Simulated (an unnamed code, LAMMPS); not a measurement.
# Liquid Na2CO3 at 1100 K (108 atoms): a short ab initio trajectory, part 2 of 3

Aim: follow liquid Na2CO3 at 1100 K (108 atoms) for a short time with forces from DFT, then look at structure and electrons in the last frame.

unnamed code; Kohn-Sham DFT, PBE, PAW (set soft_2), plane waves.

The cell: 18 C, 54 O and 36 Na. The starting topology of bonds comes from the classical model. Only the Γ point is sampled, in a cell whose shortest periodic width is 12 Å.

So far. Step 3 (Single point at the start): Neighbours are counted within 3.09 Å (O-Na), 1.73 Å (O-C).

### 4. Dynamics at 1100 K

A Nosé–Hoover thermostat steers the temperature while disturbing the dynamics little. The time step is 1.0 fs.

input.yaml reads:

```yaml
crystal:
  lattice:
    - [11.6842, 0.0, 0.0]
    - [0.0, 11.6842, 0.0]
    - [0.0, 0.0, 11.6842]
  atoms:
    [... the 108 atom lines of step 3 ...]
kpoints:
  mp_grid: { grid: [1, 1, 1] }
hamiltonian:
  xc: pbe
scf:
  occupations: { method: fermi_dirac, width: 0.095 }
output:
  forces: true
md:
  timestep: 1.0
  n_steps: 176
  ensemble: nvt_nose_hoover
  temperature: 1100
  initial_velocities: maxwell_boltzmann
  seed: 2436
```

The run is started by

```bash
> dft run input.yaml --threads 4 --pin off --max-ram 8192MiB --backend cpu --events-out ev --progress --plain --runs-dir out
```

Numbers of over 12 decimals in the logs are rounded to 6 here.

The log of the run:

```text
Warning: md: disabling space-group detection — thermal motion breaks the input geometry's symmetry, so no spatial operation reduces the k-mesh or symmetrises the density; time reversal is kept, so that k and −k are solved as one point where they differ and the mesh holds both, and exact exchange and, on two spinor components, a DFT+U term hold to it where the run has them: [...]
[...]
Crystal: 108 atoms, lattice volume = 1595.133 Å³
Basis set: ecut = 420 eV, 31343 PW (Γ), exchange–correlation on 160×160×160 points (8 copies of the dense FFT grid, shifted against one another)
Bands: 468, of which v1, the nominal top of the filled ones, is band 360 counted from 1 (359 counted from 0)
Symmetry: 1 space group operations
k-points: 1
[...]
SCF iter   1: F=—  HF=-88693.822737 eV  |F-HF|=—  |Δ(HF+E_count)|=         —  Δρ=3.27e-3  dr2=3.26e-1  ethr=1.77e-3  ⟨swp⟩=5.0  Hψ=1765  notcnv=0  defer=79
[...]
SCF iter  10: F=-88693.779309 eV  HF=-88693.779309 eV  |F-HF|=2.29e-8  |Δ(HF+E_count)|=   2.63e-7  Δρ=2.63e-6  dr2=9.97e-8  ethr=1.39e-11  ⟨swp⟩=4.0  Hψ=1354  notcnv=0
SCF 1 converged in 10 iterations: F = -88693.779309 eV  dr2 = 9.97e-8
[...]
md step     0: t =     0.00 fs  T =  1100.0 K  F+E_penalty+E_count = -88693.77930913 eV  E_kin = 15.213902 eV  conserved = -88678.56540725 eV  (10 SCF iters)
[... from here on, the SCF cycles and remarks between the steps are left out ...]
md step     1: t =     1.00 fs  T =  1163.8 K  F+E_penalty+E_count = -88694.67874002 eV  E_kin = 16.096403 eV  conserved = -88678.58231351 eV  (9 SCF iters)
md step     2: t =     2.00 fs  T =  1266.1 K  F+E_penalty+E_count = -88696.11217872 eV  E_kin = 17.510987 eV  conserved = -88678.60093064 eV  (9 SCF iters)
md step     3: t =     3.00 fs  T =  1385.4 K  F+E_penalty+E_count = -88697.77682360 eV  E_kin = 19.160702 eV  conserved = -88678.61503626 eV  (9 SCF iters)
md step     4: t =     4.00 fs  T =  1503.8 K  F+E_penalty+E_count = -88699.42556245 eV  E_kin = 20.798526 eV  conserved = -88678.62401162 eV  (9 SCF iters)
md step     5: t =     5.00 fs  T =  1608.5 K  F+E_penalty+E_count = -88700.88380792 eV  E_kin = 22.246968 eV  conserved = -88678.63015084 eV  (7 SCF iters)
md step     6: t =     6.00 fs  T =  1690.0 K  F+E_penalty+E_count = -88702.02189065 eV  E_kin = 23.374349 eV  conserved = -88678.63487115 eV  (5 SCF iters)
md step     7: t =     7.00 fs  T =  1740.8 K  F+E_penalty+E_count = -88702.73626844 eV  E_kin = 24.077179 eV  conserved = -88678.63766921 eV  (5 SCF iters)
md step     8: t =     8.00 fs  T =  1755.9 K  F+E_penalty+E_count = -88702.95672611 eV  E_kin = 24.286158 eV  conserved = -88678.63743194 eV  (5 SCF iters)
md step     9: t =     9.00 fs  T =  1733.9 K  F+E_penalty+E_count = -88702.66282278 eV  E_kin = 23.981410 eV  conserved = -88678.63372306 eV  (5 SCF iters)
md step    10: t =    10.00 fs  T =  1677.4 K  F+E_penalty+E_count = -88701.89127371 eV  E_kin = 23.199712 eV  conserved = -88678.62693891 eV  (10 SCF iters)
md step    11: t =    11.00 fs  T =  1592.8 K  F+E_penalty+E_count = -88700.73072009 eV  E_kin = 22.029582 eV  conserved = -88678.61791233 eV  (5 SCF iters)
md step    12: t =    12.00 fs  T =  1489.3 K  F+E_penalty+E_count = -88699.30892341 eV  E_kin = 20.598596 eV  conserved = -88678.60765118 eV  (4 SCF iters)
md step    13: t =    13.00 fs  T =  1377.9 K  F+E_penalty+E_count = -88697.77670392 eV  E_kin = 19.057287 eV  conserved = -88678.59722634 eV  (4 SCF iters)
md step    14: t =    14.00 fs  T =  1269.7 K  F+E_penalty+E_count = -88696.29052576 eV  E_kin = 17.561671 eV  conserved = -88678.58769645 eV  (4 SCF iters)
md step    15: t =    15.00 fs  T =  1175.4 K  F+E_penalty+E_count = -88694.99529129 eV  E_kin = 16.256082 eV  conserved = -88678.57998605 eV  (5 SCF iters)
md step    16: t =    16.00 fs  T =  1103.2 K  F+E_penalty+E_count = -88694.00933610 eV  E_kin = 15.258263 eV  conserved = -88678.57477062 eV  (4 SCF iters)
md step    17: t =    17.00 fs  T =  1059.1 K  F+E_penalty+E_count = -88693.41329456 eV  E_kin = 14.648292 eV  conserved = -88678.57245710 eV  (4 SCF iters)
md step    18: t =    18.00 fs  T =  1045.6 K  F+E_penalty+E_count = -88693.24353408 eV  E_kin = 14.462069 eV  conserved = -88678.57319050 eV  (5 SCF iters)
md step    19: t =    19.00 fs  T =  1062.1 K  F+E_penalty+E_count = -88693.49002597 eV  E_kin = 14.689247 eV  conserved = -88678.57687112 eV  (5 SCF iters)
md step    20: t =    20.00 fs  T =  1104.4 K  F+E_penalty+E_count = -88694.09843648 eV  E_kin = 15.275412 eV  conserved = -88678.58312446 eV  (10 SCF iters)
md step    21: t =    21.00 fs  T =  1166.2 K  F+E_penalty+E_count = -88694.97702543 eV  E_kin = 16.129152 eV  conserved = -88678.59117452 eV  (5 SCF iters)
md step    22: t =    22.00 fs  T =  1238.9 K  F+E_penalty+E_count = -88696.00993637 eV  E_kin = 17.135504 eV  conserved = -88678.59971461 eV  (4 SCF iters)
md step    23: t =    23.00 fs  T =  1314.2 K  F+E_penalty+E_count = -88697.07831565 eV  E_kin = 18.177045 eV  conserved = -88678.60695424 eV  (5 SCF iters)
[...]
md step   169: t =   169.00 fs  T =  1159.3 K  F+E_penalty+E_count = -88700.52809878 eV  E_kin = 16.034093 eV  conserved = -88678.61898810 eV  (5 SCF iters)
md step   170: t =   170.00 fs  T =  1206.8 K  F+E_penalty+E_count = -88701.21020871 eV  E_kin = 16.690373 eV  conserved = -88678.62216415 eV  (9 SCF iters)
md step   171: t =   171.00 fs  T =  1255.4 K  F+E_penalty+E_count = -88701.91203160 eV  E_kin = 17.363565 eV  conserved = -88678.62703569 eV  (5 SCF iters)
md step   172: t =   172.00 fs  T =  1298.9 K  F+E_penalty+E_count = -88702.54519136 eV  E_kin = 17.964427 eV  conserved = -88678.63433673 eV  (5 SCF iters)
md step   173: t =   173.00 fs  T =  1329.0 K  F+E_penalty+E_count = -88702.99271626 eV  E_kin = 18.380814 eV  conserved = -88678.63926024 eV  (5 SCF iters)
md step   174: t =   174.00 fs  T =  1340.4 K  F+E_penalty+E_count = -88703.17557633 eV  E_kin = 18.538562 eV  conserved = -88678.63713957 eV  (6 SCF iters)
md step   175: t =   175.00 fs  T =  1334.4 K  F+E_penalty+E_count = -88703.11437160 eV  E_kin = 18.456393 eV  conserved = -88678.63017133 eV  (5 SCF iters)
md step   176: t =   176.00 fs  T =  1317.0 K  F+E_penalty+E_count = -88702.89687017 eV  E_kin = 18.215427 eV  conserved = -88678.62532848 eV  (10 SCF iters)
SCF converged after 10 iterations
Free energy (F): -88702.896870 eV
[...]
Internal energy: -88702.896601 eV  (E = F + TS)
E sigma→0 (E₀):  -88702.896736 eV
Entropy (-TS):   -0.000269 eV (-0.002 meV/atom)
Fermi energy:    4.047244 eV
[...]
--- Forces (eV/Å), atoms counted from 1 ---
  atom   1  C     -0.72247106     1.18056883     4.80079472
  atom   2  O     -1.41670126    -1.92296824    -2.62550663
  atom   3  O      1.09549870     1.63993600    -0.30386624
  atom   4  O     -0.04455248    -0.00108987    -1.10812458
  atom   5  C      0.84914493    -2.76890975     1.33708673
  atom   6  O      1.25914403     1.51205344     0.49825273
  atom   7  O     -2.08720231     0.14107319    -1.92098995
  atom   8  O      0.72902094     0.50613684    -0.39044591
  atom   9  C     -1.09724270    -1.93010476    -1.25569024
  atom  10  O      0.51366416    -2.12991933     0.21114799
  atom  11  O     -0.18308203     2.10213593     2.36611611
  atom  12  O      1.07996272    -0.22620863    -0.30119358
  atom  13  C     -3.12911869    -2.87780382     3.52150486
  atom  14  O      1.21271616     1.31369624    -0.85053152
[...]
atom 107  Na    -0.23850753    -0.37414773     0.17467835
  atom 108  Na    -0.68463471    -0.21042571    -0.10665207
  max |Σ_I F_I| component: 2.56e-4 eV/Å
--- MD trajectory: 176 steps, t = 0.0 → 176.0 fs ---
  final state: T = 1317.0 K   F+E_penalty+E_count = -88702.89687017 eV   E_kin = 18.215427 eV
  conserved energy: peak-to-peak 8.987e-2 eV (8.321e-4 eV/atom) over 176.0 fs
```

The job ended after 39 min (4 threads of Arm Neoverse V2, shared host; peak memory 2.4 GiB).

The program notes that it switched symmetry off.

Rows from the run:

```
time (fs)  T (K)  potential (meV/atom)  conserved (meV/atom)
      0.0   1100                   0.0                  0.00
     12.0   1489                 -51.2                 -0.39
     23.0   1314                 -30.5                 -0.38
     35.0   1342                 -37.4                 -0.07
     47.0   1305                 -38.4                 -0.25
     59.0   1544                 -75.4                 -0.55
     70.0   1327                 -53.7                 -0.35
     82.0   1135                 -35.1                 -0.27
     94.0   1436                 -78.7                 -0.68
    106.0   1447                 -84.2                 -0.65
    117.0   1079                 -40.5                 -0.29
    129.0   1301                 -72.1                 -0.56
    141.0   1137                 -54.0                 -0.51
    153.0   1108                 -52.5                 -0.39
    164.0   1128                 -57.5                 -0.46
    176.0   1317                 -84.4                 -0.55
```

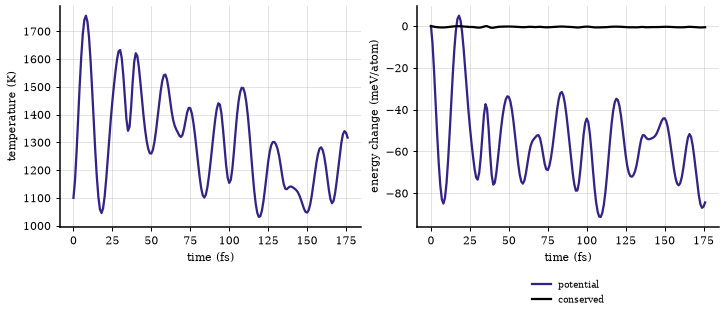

Temperature and energies against time.

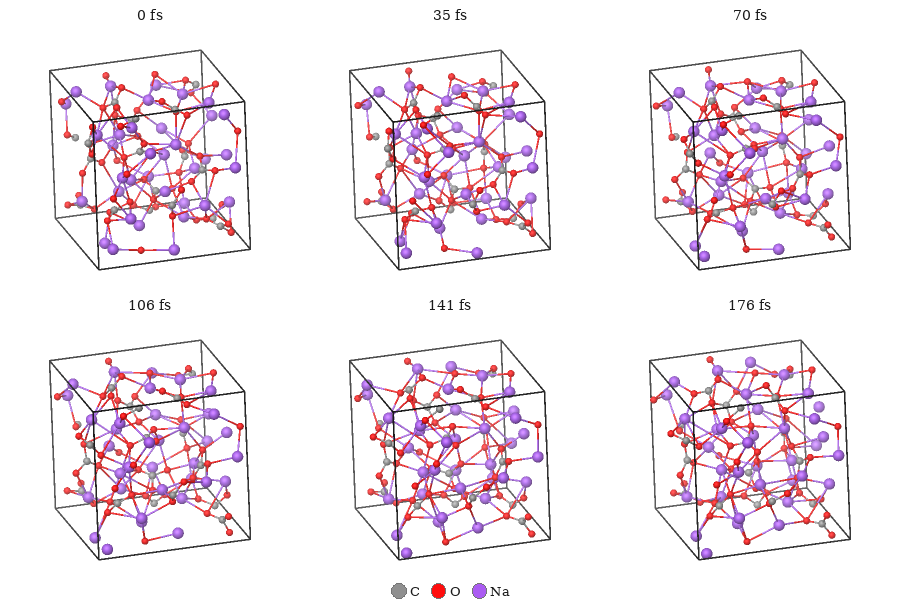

6 frames of the run. Bonds to atoms that aren't drawn are left out.

Mean square displacement from the first frame to the last: C 0.49 Å², O 0.92 Å², Na 0.99 Å².

Table of mean square displacement by time lag:

```
time lag (fs)  C (Å²)  Na (Å²)  O (Å²)
          1.0  2.9e-4   1.2e-4  2.2e-4
          8.0  0.0153  0.00750  0.0129
         15.0  0.0350   0.0259  0.0370
         22.0  0.0451   0.0544  0.0629
         26.0  0.0494   0.0746  0.0780
         33.0  0.0609    0.116   0.108
         40.0  0.0764    0.163   0.147
         48.0   0.103    0.222   0.199
         55.0   0.137    0.276   0.246
         62.0   0.169    0.332   0.293
         66.0   0.181    0.363   0.321
         73.0   0.196    0.418   0.373
         80.0   0.217    0.470   0.422
         88.0   0.248    0.528   0.469
```

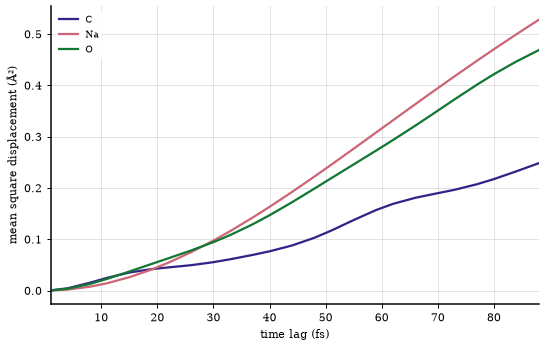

Mean square displacement against time lag.

Over the second half of 176 fs the temperature averages 1224 K with swings of 123 K r.m.s. The conserved energy stays within 0.83 meV/atom, peak to peak. From first frame to last Na has the largest mean square displacement, 0.99 Å² at the end; the farthest move is 2.13 Å. The count of bonds goes from 245 in the first frame to 240 in the last, by one set of cutoffs: 48 pairs passed out of them and 43 came within. The run spans 0.18 ps, too short for its means to be equilibrium values.

### 5. Local order late in the run

The g(r) is a mean over the second half; what follows it is taken at the last frame.

Bonds before and after, by the cutoffs listed below:

```
pair  bonds before  bonds after  mean before (Å)  mean after (Å)  spread before (Å)  spread after (Å)
O-Na           191          186            2.534           2.520              0.254             0.262
 O-C            54           54            1.266           1.319              0.049             0.060
```

Density 1.99 g/cm³, 14.77 Å³ an atom.

Mean of 14 frames. Pair distribution functions g(r), in bins of 0.2 Å:

```
r (Å)  total   O-O  O-Na    O-C  Na-Na  Na-C   C-C
 1.10   0.06  0.00  0.00   0.35   0.00  0.00  0.00
 1.30   3.08  0.00  0.00  18.50   0.00  0.00  0.00
 1.50   0.29  0.00  0.00   1.72   0.00  0.00  0.00
 1.70   0.00  0.00  0.00   0.00   0.00  0.00  0.00
 1.90   0.05  0.00  0.14   0.00   0.00  0.00  0.00
 2.10   0.84  1.15  1.65   0.00   0.00  0.00  0.00
 2.30   1.79  3.12  2.96   0.00   0.00  0.15  0.00
 2.50   1.00  0.32  2.38   0.00   0.02  1.05  0.00
 2.70   0.82  0.08  1.52   0.00   0.34  2.31  0.00
 2.90   0.84  0.29  1.08   0.07   0.62  2.90  0.00
 3.10   0.80  0.65  0.72   0.12   1.01  2.40  0.00
 3.30   0.97  0.91  0.69   0.34   1.77  2.32  0.00
 3.50   0.99  1.08  0.69   0.54   1.95  1.60  0.00
 3.70   1.04  1.33  0.84   0.88   1.35  1.14  0.26
 3.90   1.06  1.10  1.04   1.21   1.29  0.68  0.57
 4.10   1.03  0.99  1.02   1.54   0.90  0.54  1.07
 4.30   1.06  0.98  1.11   1.55   0.87  0.38  1.79
 4.50   1.06  1.10  0.98   1.47   1.08  0.33  2.09
 4.70   1.00  1.17  0.79   1.47   1.06  0.20  2.00
 4.90   1.03  1.12  0.88   1.41   0.95  0.55  1.95
 5.10   1.04  1.19  0.97   1.22   0.86  0.68  1.62
 5.30   0.98  1.02  0.93   1.04   0.96  0.77  1.65
 5.50   0.99  1.01  1.00   0.96   0.88  0.98  1.17
 5.70   0.99  0.99  0.99   0.91   0.85  1.25  1.08
```

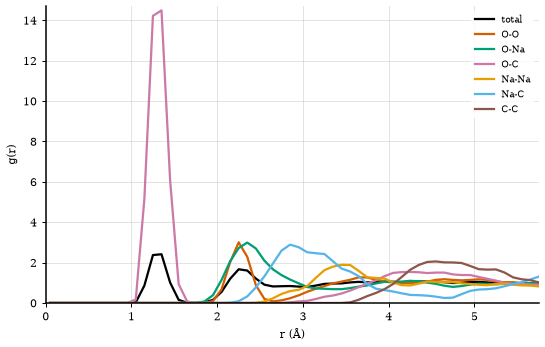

Pair distribution functions, lightly smoothed.

Bonds by pair of elements; cutoffs follow the first minimum of g(r), held within bounds set by covalent radii, and pairs that aren't listed don't count as bonded:

```
pair A-B  cutoff (Å)  bonds  mean length (Å)  spread (Å)  shortest (Å)  B about A  A about B
    O-Na        3.09    186             2.52       0.262          1.97       3.44       5.17
     O-C        1.73     54             1.32        0.06          1.14          1          3
```

How many atoms have how many bonded neighbours:

```
element  mean  2   3   4   5   6  7
      C     3  0  18   0   0   0  0
     Na  5.17  0   1   9  11  13  2
      O  4.44  1   4  23  22   4  0
```

Bond angles, per cent of each kind in bins of 5°:

```
angle (°)  O-Na-O  Na-O-Na  C-O-Na  O-C-O
    45–50     3.2      0.0     0.5    0.0
    50–55     4.7      0.0     0.0    0.0
    55–60     2.5      0.0     0.0    0.0
    60–65     0.5      0.0     1.1    0.0
    65–70     2.2      2.0     1.1    0.0
    70–75     3.0      4.5     4.8    0.0
    75–80     4.2      8.2     5.9    0.0
    80–85     7.9     11.0     5.4    0.0
    85–90     7.4     15.9    13.4    0.0
    90–95     7.2      6.5     6.5    0.0
   95–100     7.7      5.3    10.2    0.0
  100–105     5.5      8.2     5.9    0.0
  105–110     6.9      6.5     5.4    1.8
  110–115     4.5      3.3     5.9   14.8
  115–120     4.5      1.2     3.2   37.0
  120–125     4.7      3.7     3.2   31.5
  125–130     4.0      2.9     4.3   13.0
  130–135     4.0      4.1     5.4    1.8
  135–140     3.2      2.9     2.7    0.0
  140–145     1.7      2.0     3.2    0.0
  145–150     3.2      2.9     4.3    0.0
  150–155     3.2      1.6     2.7    0.0
  155–160     1.2      2.5     1.6    0.0
  160–165     1.5      1.6     2.1    0.0
  165–170     0.7      0.8     1.1    0.0
  170–175     0.7      2.0     0.0    0.0
  175–180     0.0      0.4     0.0    0.0
```

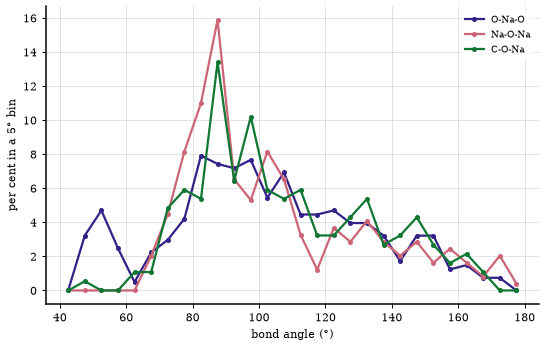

Distributions of the most common bond angles.

Bond angles (no mean is given where the spread exceeds 20°):

```
  angle  count  mean (°)  spread (°)
 O-Na-O    404         -           -
Na-O-Na    245         -           -
 C-O-Na    186         -           -
  O-C-O     54       120         4.8
```

Bond length by coordination (bonds to H left out):

```
element  coordination  atoms  mean bond length (Å)
     Na             3      1                  2.40
     Na             4      9                  2.47
     Na             5     11                  2.52
     Na             6     13                  2.54
     Na             7      2                  2.56
      O             2      1                  2.04
      O             3      4                  1.98
      O             4     23                  2.18
      O             5     22                  2.30
      O             6      4                  2.42
```

For some of the pairs, g(r) has its first main peak near 2.2 Å (O-O), 2.4 Å (O-Na), 1.3 Å (O-C), 3.5 Å (Na-Na) and 2.8 Å (Na-C). With the cutoffs above, all C atoms have 3, 36 % of Na atoms have 6 and 43 % of O atoms have 4 bonded neighbours.

[end of part 2 of 3]

[Logs are printed without paths, hosts, clocks, repeated set-up lines and the standing remarks that a program may print on its own settings, such as how far it seeks lower states.]

[Hosts, paths, dates, database ids (printed as entryN), source tags and the programs' standing remarks are cut or masked in the printed files.]
